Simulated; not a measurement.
# N₂ on a two-dimensional sheet of GaSb of the honeycomb type: a line through a two-coordinate scan

How does the energy of N₂ on a two-dimensional sheet of GaSb of the honeycomb type (2 atoms of substrate and one adsorbate in a 1 × 1 cell) vary with tilt of the N3-N4 axis from the surface normal, at height of N3 above the plane of Ga1 = 3.19 Å?

Computed with an electronic-structure code (DFT PBE+D3(BJ), scalar-relativistic, plane waves, PAW, unless a step's input says otherwise).

13 further runs of the same task are left out: 13 set aside as unsound or not needed.

### Step 1. The starting structure

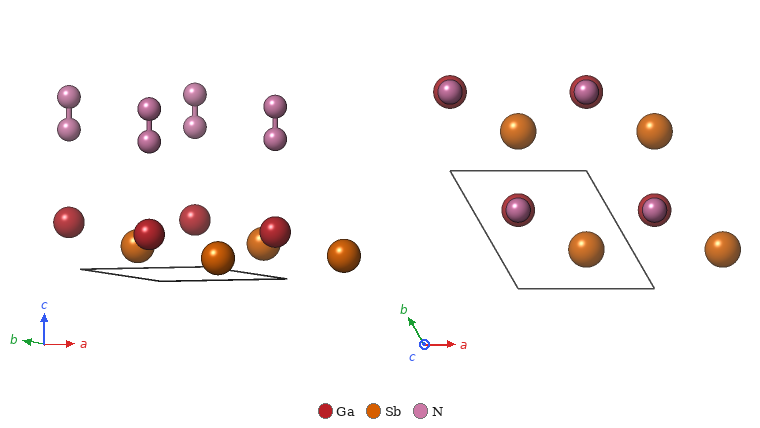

The starting structure, seen from the side (left, normal up) and from above (right) (gallium red, antimony orange, nitrogen pink; 2×2 surface cells, with atoms on the cell's edges repeated; the outline under the slab is one cell, and the vacuum is left out).

Structure file:

```
Ga Sb N
1.0
     4.34917    0.00000    0.00000
    -2.17458    3.76649    0.00000
     0.00000    0.00000   18.70515
Ga Sb N
1 1 2
Cartesian
  0.0000 2.5110 4.7051
  2.1746 1.2555 4.0000
  0.0000 2.5110 7.8951
  0.0000 2.5110 9.0151
```

This is the geometry of the first run shown, built on a cell relaxed beforehand with the same method.

### Step 2. The scan

Atoms count from 1 in the order of the input.

N2 stands on one site of a rigid substrate while its tilt and height are varied at a fixed bond length.

First coordinate, tilt of the N3-N4 axis from the surface normal: 7 values from 0 to 90 °. Second coordinate, height of N3 above the plane of Ga1: 6 values from 1.64 to 3.19 Å.

Nothing else is relaxed. Points are written as (first, second).

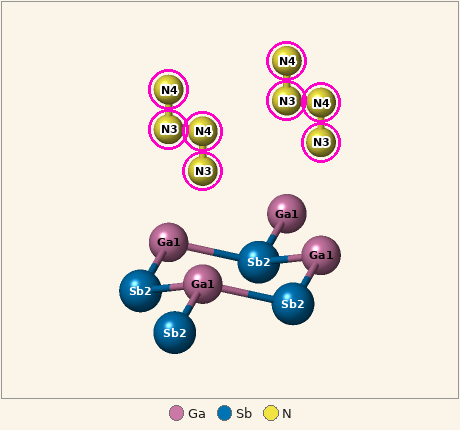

The geometry at (0°, 3.19 Å). Rings mark the moved atoms.

### Step 3. Point (0°, 3.19 Å)

A dipole layer in the vacuum cancels the field that periodic copies would set up if the slab's two faces differ.

The input, input.yaml:

```yaml
crystal:
  lattice:
    - [4.3491655207, 0.0, 0.0]
    - [-2.1745827604, 3.7664878262, 0.0]
    - [0.0, 0.0, 18.7051453226]
  atoms:
    - { symbol: Ga, position: [0.3333333333, 0.6666666667, 0.2515428371] }
    - { symbol: Sb, position: [0.6666666667, 0.3333333333, 0.2138449037] }
    - { symbol: "N", position: [0.3333333333, 0.6666666667, 0.4220841478] }
    - { symbol: "N", position: [0.3333333333, 0.6666666667, 0.4819607208] }
basis:
  ecutwfc: 420
kpoints:
  mp_grid: { grid: [6, 6, 1] }
hamiltonian:
  xc: pbe
  pseudopotentials: { kind: paw, paw: { folder: soft_1 } }
  dispersion: d3bj
scf:
  occupations: { method: gaussian, width: 0.05 }
output:
  forces: true
  eigenvalues: true
efield:
  axis: 3
  dipole_correction: true
  ramp_width: 0.04
```

Command:

```sh
$ dft run input.yaml --threads 1 --pin off --max-ram 3072MiB --backend cpu --events-out ev --progress --plain --runs-dir out
```

Log (excerpt; [...] marks lines left out):

```text
Warning: RAYON_NUM_THREADS=1 ignored (pool sized by the plan → 1); use --threads N
[...]
Pseudopotentials: kind: paw
Pseudopotential: Ga, paw, valence charge 13, recommended cutoff 420 eV (normal), <dir>
Pseudopotential: Sb, paw, valence charge 15, recommended cutoff 420 eV (normal), <dir>
Pseudopotential: N, paw, valence charge 5, recommended cutoff 420 eV (normal), <dir>
Functional definition: PBE
[...]
Crystal: 4 atoms, lattice volume = 306.410 Å³
Basis set: ecut = 420 eV, 6021 PW (Γ), exchange–correlation on 60×60×256 points (8 copies of the dense FFT grid, shifted against one another)
Bands: 23, of which v1, the nominal top of the filled ones, is band 19 counted from 1 (18 counted from 0)
Symmetry: 6 space group operations
[...]
SCF converged after 10 iterations
Free energy (F): -11035.539743 eV
[...]
E sigma→0 (E₀):  -11035.539743 eV
Fermi energy:    -1.280743 eV
Dipole field:    D = 0.040908 V/Å  (p = 0.069270 e·Å, saw-weighted, corrected)
Work function:   Φ+ = 3.9448 eV   Φ− = 4.7100 eV
Levels:          The Fermi level and band energies are counted from a zero that moves with the ramp; work functions are not
[...]
--- Forces (eV/Å), atoms counted from 1 ---
  atom   1  Ga     0.00000000    -0.00000000    -0.00562171
  atom   2  Sb     0.00000000    -0.00000000    -0.02226832
  atom   3  N     -0.00000000     0.00000000     2.33210783
  atom   4  N      0.00000000     0.00000000    -2.30423724
[...]
--- Band table (eV; the first three rows and the last of 7) ---
[... band rows left out ...]
[...]
```

It took 7.2 s on 1 thread of Arm Neoverse V1, shared host; peak memory 0.42 GiB.

From the log: gap on the mesh 0.94 eV; ionisation potential 4.41 eV (top face), 5.18 eV (bottom face); electron affinity 3.48 eV (top face), 4.24 eV (bottom face); dipole along +c 0.069 e·Å per cell.

### Step 4. The run at (15°, 3.19 Å)

input.yaml: that of step 3 with these lines changed.

```diff
@@ -9,3 +9,3 @@
     - { symbol: "N", position: [0.3333333333, 0.6666666667, 0.4220841478] }
-    - { symbol: "N", position: [0.3333333333, 0.6666666667, 0.4819607208] }
+    - { symbol: "N", position: [0.3999845861, 0.6666666667, 0.4799204761] }
 basis:
```

Command:

```sh
$ dft run input.yaml --threads 1 --pin off --max-ram 3072MiB --backend cpu --events-out ev --progress --plain --runs-dir out
```

Log:

```text
Warning: RAYON_NUM_THREADS=1 ignored (pool sized by the plan → 1); use --threads N
Engine: dft, aarch64-unknown-linux-gnu
Pseudopotentials: kind: paw
Pseudopotential: Ga, paw, valence charge 13, recommended cutoff 420 eV (normal), <dir>
Pseudopotential: Sb, paw, valence charge 15, recommended cutoff 420 eV (normal), <dir>
Pseudopotential: N, paw, valence charge 5, recommended cutoff 420 eV (normal), <dir>
Functional definition: PBE
  parameter kappa = 0.804
  parameter beta = 0.06672455060314922
  exchange = pbe_x(kappa = kappa, mu = beta*pi^2/3)
  correlation = pbe_c(beta = beta)
Crystal: 4 atoms, lattice volume = 306.410 Å³
Basis set: ecut = 420 eV, 6021 PW (Γ), exchange–correlation on 60×60×256 points (8 copies of the dense FFT grid, shifted against one another)
Bands: 23, of which v1, the nominal top of the filled ones, is band 19 counted from 1 (18 counted from 0)
Symmetry: 1 space group operations
Space group: P1 (ITA 1), of the structure as read, at distance tolerance 6.7e-5 Å
k-points: 20 of 36 (time reversal used)
Non-local potential: Ga, projectors of the file, l = 0: 2, l = 1: 2, l = 2: 3, l = 3: 1
Non-local potential: Sb, projectors of the file, l = 0: 2, l = 1: 2, l = 2: 2, l = 3: 1
Non-local potential: N, projectors of the file, l = 0: 2, l = 1: 2, l = 2: 1
PAW form: soft (Blöchl's): semilocal exchange-correlation on the pseudo side does not see the compensation charge
PAW one-centre angular grid: Ga, 590 points (default); XC on 64 Gauss nodes
PAW one-centre angular grid: Sb, 590 points (default); XC on 64 Gauss nodes
PAW one-centre angular grid: N, 110 points (default); XC on 64 Gauss nodes
Initial wavefunctions: pseudopotential atomic-orbital guess
Functional: x = pbe(κ = 0.804, μ = 0.2195149727645171), c = pbe(β = 0.06672455060314922)
SCF iter   1: F=—  HF=-11036.347061 eV  |F-HF|=—  |Δ(HF+E_count)|=         —  Δρ=3.57e-2  dr2=2.38e0  ethr=3.10e-3  p=-0.000 e·Å  D=-4.76e-7 V/Å  ΔV_dip=0.00 eV  dr2_dipole=2.31e-2  V_vac-E_F(+/−)=5.46/5.46 eV  ⟨swp⟩=7.5  Hψ=2517  notcnv=0
efield: sawtooth ramp at fractional position 0.8269 (placed from the atoms, in the widest stretch of the axis that holds none; the zero of the levels goes with the place), width 0.0400; the density the first Hamiltonian is built on has a dipole p = -0.000 e·Å; the dipole correction subtracts the counter field D = -4.76e-7 V/Å, which shifts the + side's vacuum level by +0.00 eV against the − side's; the planar-averaged density in the ramp window peaks in size at 2.7e-6 e/Å³
preconditioner: auto → Resta (q_TF=auto, 1.927 Å⁻¹)  ε∞=1.9  [insulator: Δε(μ)=0.916 eV  Ē_g=11.341 eV  σ=0.050 eV  W_gap=1.00  n_scr=40 (ndim 8)  ℏωp=10.8 eV  f_vac=0.601  D(μ)=0.00/eV (n_scr^D=0)  ε∞_Penn≈1.9  vacuum switching on, ρ_ref=9.3e-3 e/Å³]
SCF iter   2: F=—  HF=-11035.643871 eV  |F-HF|=—  |Δ(HF+E_count)|=   7.03e-1  Δρ=1.57e-2  dr2=3.88e-1  ethr=3.10e-3  p=0.082 e·Å  D=4.82e-2 V/Å  ΔV_dip=-0.90 eV  dr2_dipole=5.90e-3  V_vac-E_F(+/−)=4.43/5.33 eV  ⟨swp⟩=3.0  Hψ=1053  notcnv=0
SCF iter   3: F=—  HF=-11035.580230 eV  |F-HF|=—  |Δ(HF+E_count)|=   6.36e-2  Δρ=4.60e-3  dr2=1.63e-1  ethr=1.02e-3  p=0.009 e·Å  D=5.16e-3 V/Å  ΔV_dip=-0.10 eV  dr2_dipole=3.20e-2  V_vac-E_F(+/−)=4.46/4.56 eV  ⟨swp⟩=3.2  Hψ=899  notcnv=0
SCF iter   4: F=—  HF=-11035.543148 eV  |F-HF|=—  |Δ(HF+E_count)|=   3.71e-2  Δρ=1.78e-3  dr2=7.92e-3  ethr=4.28e-4  p=0.077 e·Å  D=4.57e-2 V/Å  ΔV_dip=-0.85 eV  dr2_dipole=8.27e-4  V_vac-E_F(+/−)=3.96/4.81 eV  ⟨swp⟩=4.0  Hψ=1044  notcnv=0
SCF iter   5: F=—  HF=-11035.543297 eV  |F-HF|=—  |Δ(HF+E_count)|=   1.48e-4  Δρ=8.97e-4  dr2=2.63e-3  ethr=2.08e-5  p=0.066 e·Å  D=3.87e-2 V/Å  ΔV_dip=-0.72 eV  dr2_dipole=6.05e-5  V_vac-E_F(+/−)=4.00/4.72 eV  ⟨swp⟩=2.0  Hψ=796  notcnv=0
SCF iter   6: F=—  HF=-11035.542913 eV  |F-HF|=—  |Δ(HF+E_count)|=   3.84e-4  Δρ=2.74e-4  dr2=1.99e-4  ethr=6.91e-6  p=0.069 e·Å  D=4.05e-2 V/Å  ΔV_dip=-0.76 eV  dr2_dipole=2.45e-6  V_vac-E_F(+/−)=3.95/4.71 eV  ⟨swp⟩=2.0  Hψ=681  notcnv=0
SCF iter   7: F=—  HF=-11035.543000 eV  |F-HF|=—  |Δ(HF+E_count)|=   8.73e-5  Δρ=1.01e-4  dr2=2.31e-5  ethr=5.23e-7  p=0.068 e·Å  D=4.03e-2 V/Å  ΔV_dip=-0.75 eV  dr2_dipole=3.06e-8  V_vac-E_F(+/−)=3.96/4.71 eV  ⟨swp⟩=3.0  Hψ=751  notcnv=0
SCF iter   8: F=—  HF=-11035.543118 eV  |F-HF|=—  |Δ(HF+E_count)|=   1.18e-4  Δρ=2.03e-5  dr2=1.36e-6  ethr=6.08e-8  p=0.068 e·Å  D=4.01e-2 V/Å  ΔV_dip=-0.75 eV  dr2_dipole=2.58e-8  V_vac-E_F(+/−)=3.96/4.71 eV  ⟨swp⟩=2.0  Hψ=720  notcnv=0
SCF iter   9: F=—  HF=-11035.543120 eV  |F-HF|=—  |Δ(HF+E_count)|=   1.65e-6  Δρ=9.16e-6  dr2=2.01e-7  ethr=3.58e-9  p=0.068 e·Å  D=4.01e-2 V/Å  ΔV_dip=-0.75 eV  dr2_dipole=6.39e-10  V_vac-E_F(+/−)=3.96/4.71 eV  ⟨swp⟩=3.0  Hψ=840  notcnv=0
SCF iter  10: F=-11035.543120 eV  HF=-11035.543120 eV  |F-HF|=3.17e-9  |Δ(HF+E_count)|=   3.89e-7  Δρ=1.49e-6  dr2=1.04e-8  ethr=2.63e-10  p=0.068 e·Å  D=4.01e-2 V/Å  ΔV_dip=-0.75 eV  dr2_dipole=7.59e-11  V_vac-E_F(+/−)=3.96/4.71 eV  ⟨swp⟩=7.0  Hψ=2243  notcnv=0
SCF 1 converged in 10 iterations: F = -11035.543120 eV  dr2 = 1.04e-8
SCF converged after 10 iterations
Free energy (F): -11035.543120 eV
Harris-Foulkes:  -11035.543120 eV  (|F-HF|=3.17e-9)
Internal energy: -11035.543120 eV  (E = F + TS)
E sigma→0 (E₀):  -11035.543120 eV
Fermi energy:    -1.292739 eV
Dipole field:    D = 0.040139 V/Å  (p = 0.067969 e·Å, saw-weighted, corrected)
Work function:   Φ+ = 3.9571 eV   Φ− = 4.7079 eV
Levels:          The Fermi level and band energies are counted from a zero that moves with the ramp; work functions are not
--- Per-component energies (eV) ---
  E_band       = -631.644023
  E_kinetic    = 517.666162
  E_local      = -15718.292446  (includes V_loc(G=0)·N_el)
  E_nonlocal   = 369.229201
  E_hartree    = 7642.983663
  E_xc         = -273.876001
  E_vxc        = -287.215100  (∫ρ·V_xc dr)
  E_paw        = -6788.880091  (= ΣΔE_a)
  E_vpaw       = -800.645586  (= ΣTr[D̂ρ^β])
  E_aug_tail   = 0.001539  (compensation charges beyond the density's cutoff)
  E_efield     = 0.001364  (sawtooth field / dipole correction)
  E_vefield    = 1.649838  (∫n·V_field dr)
  E_ewald      = 3216.015234
  E_disp       = -0.391746  (pairwise vdW)
  E_smearing   = -0.000000  (= −TS)
  E_closure    = 0.000000  (closes the sum)
  Σ components = -11035.543120   (vs F -11035.543120, Δ=0.00e0)
--- Forces (eV/Å), atoms counted from 1 ---
  atom   1  Ga     0.00023099     0.00001087    -0.00362771
  atom   2  Sb    -0.00571582    -0.00088631    -0.02179489
  atom   3  N      0.58008536     0.00064965     2.25443840
  atom   4  N     -0.57460018     0.00022508    -2.22903037
  max |Σ_I F_I| component: 1.46e-5 eV/Å
--- Band table (eV; the first three rows and the last of 20) ---
  k-point 0: bands = ["-29.7781", "-29.7777", "-29.7294", "-29.7284", "-29.7281", "-25.5180", "-16.3378", "-16.2801", "-16.2797", "-16.2115", "-16.2112", "-11.7247", "-11.2909", "-8.9808", "-8.9778", "-8.0250", "-4.1826", "-1.7614", "-1.7607", "-0.8263", "0.2389", "0.3427", "1.6054"]
  k-point 1: bands = ["-29.7782", "-29.7768", "-29.7289", "-29.7286", "-29.7280", "-25.5158", "-16.3330", "-16.2839", "-16.2802", "-16.2139", "-16.2067", "-11.5094", "-11.2502", "-9.0349", "-8.9913", "-7.9912", "-4.6655", "-3.0729", "-2.2054", "0.1981", "0.2241", "0.5023", "1.6696"]
  k-point 2: bands = ["-29.7787", "-29.7747", "-29.7294", "-29.7285", "-29.7270", "-25.5113", "-16.3231", "-16.2922", "-16.2809", "-16.2192", "-16.1972", "-11.3115", "-10.7634", "-9.1384", "-9.0122", "-7.9435", "-6.4356", "-2.8449", "-2.7977", "-0.0721", "0.0924", "0.2674", "1.1353"]
  k-point 19: bands = ["-29.7791", "-29.7735", "-29.7296", "-29.7285", "-29.7264", "-25.5089", "-16.3174", "-16.2973", "-16.2811", "-16.2218", "-16.1926", "-11.2998", "-10.2331", "-9.1843", "-9.0255", "-7.9681", "-7.3937", "-3.0982", "-2.3219", "-0.5036", "0.0044", "0.2713", "0.6922"]
```

It took 16 s on 1 thread of Arm Neoverse V1, shared host; peak memory 0.47 GiB.

This gives gap on the mesh 0.93 eV; ionisation potential 4.43 eV (top face), 5.18 eV (bottom face); electron affinity 3.49 eV (top face), 4.24 eV (bottom face); dipole along +c 0.068 e·Å per cell.

### Step 5. The run at (30°, 3.19 Å)

input.yaml: that of step 4 with these lines changed.

```diff
@@ -9,3 +9,3 @@
     - { symbol: "N", position: [0.3333333333, 0.6666666667, 0.4220841478] }
-    - { symbol: "N", position: [0.3999845861, 0.6666666667, 0.4799204761] }
+    - { symbol: "N", position: [0.4620936662, 0.6666666667, 0.4739387811] }
 basis:
```

Command:

```sh
$ dft run input.yaml --threads 1 --pin off --max-ram 3072MiB --backend cpu --events-out ev --progress --plain --runs-dir out
```

Log (excerpt; [...] marks lines left out):

```text
[...]
SCF converged after 10 iterations
Free energy (F): -11035.551249 eV
[...]
E sigma→0 (E₀):  -11035.551249 eV
Fermi energy:    -1.323036 eV
Dipole field:    D = 0.038377 V/Å  (p = 0.064985 e·Å, saw-weighted, corrected)
Work function:   Φ+ = 3.9852 eV   Φ− = 4.7030 eV
Levels:          The Fermi level and band energies are counted from a zero that moves with the ramp; work functions are not
[...]
--- Forces (eV/Å), atoms counted from 1 ---
  atom   1  Ga    -0.00281395     0.00010689    -0.00034005
  atom   2  Sb    -0.00785842    -0.00290775    -0.02052256
  atom   3  N      1.13182134     0.00177629     2.02295172
  atom   4  N     -1.12115459     0.00102480    -2.00208232
[...]
--- Band table (eV; the first three rows and the last of 20) ---
[... band rows left out ...]
[...]
```

Run time: 18 s. Hardware: 1 thread of Arm Neoverse V1, shared host; peak memory 0.47 GiB.

From the log: gap on the mesh 0.93 eV; ionisation potential 4.45 eV (top face), 5.17 eV (bottom face); electron affinity 3.52 eV (top face), 4.24 eV (bottom face); dipole along +c 0.065 e·Å per cell.

### Step 6. Changed: occupations.method fermi_dirac, occupations.width 0.025, lower_state_search full, ecutwfc left out

input.yaml: that of step 5 with these lines changed.

```diff
@@ -10,4 +10,2 @@
     - { symbol: "N", position: [0.4620936662, 0.6666666667, 0.4739387811] }
-basis:
-  ecutwfc: 420
 kpoints:
@@ -19,3 +17,4 @@
 scf:
-  occupations: { method: gaussian, width: 0.05 }
+  occupations: { method: fermi_dirac, width: 0.025 }
+  lower_state_search: full
 output:
```

Command:

```sh
$ dft run input.yaml --threads 1 --pin off --max-ram 3072MiB --backend cpu --events-out ev --progress --plain --runs-dir out
```

Log (excerpt; [...] marks lines left out):

```text
Warning: RAYON_NUM_THREADS=1 ignored (pool sized by the plan → 1); use --threads N
the run goes by scf.lower_state_search full: where its kind and settings allow, a search for a lower-energy state can add stability tests and further SCF calculations, which can take many times as long as the SCF (see the manual's entry of the key); standard usually adds fewer, off none
[...]
Pseudopotentials: kind: paw
[...]
Work function:   Φ+ = 3.9763 eV   Φ− = 4.6941 eV
Levels:          The Fermi level and band energies are counted from a zero that moves with the ramp; work functions are not
[...]
--- Forces (eV/Å), atoms counted from 1 ---
  atom   1  Ga    -0.00281394     0.00010688    -0.00033878
  atom   2  Sb    -0.00785846    -0.00290772    -0.02052327
  atom   3  N      1.13181990     0.00177649     2.02294688
  atom   4  N     -1.12115121     0.00102501    -2.00207768
[...]
--- Band table (eV; the first three rows and the last of 20) ---
[... band rows left out ...]
[...]
```

Run time: 52 s. Hardware: 1 thread of Arm Neoverse V1, shared host; peak memory 0.49 GiB.

```
    run     ending       energy change  gap (eV)  force (eV/Å)  cycles  time
 step 5  converged                   0      0.93          2.32      10  18 s
variant  converged  0.0 meV/atom (σ→0)      0.93          2.32      10  52 s
```

The changed input (smearing and search for lower states) leaves the energy the same to the digits printed. Cost: 52 s against 18 s.

(Continued in part 2 of 3.)
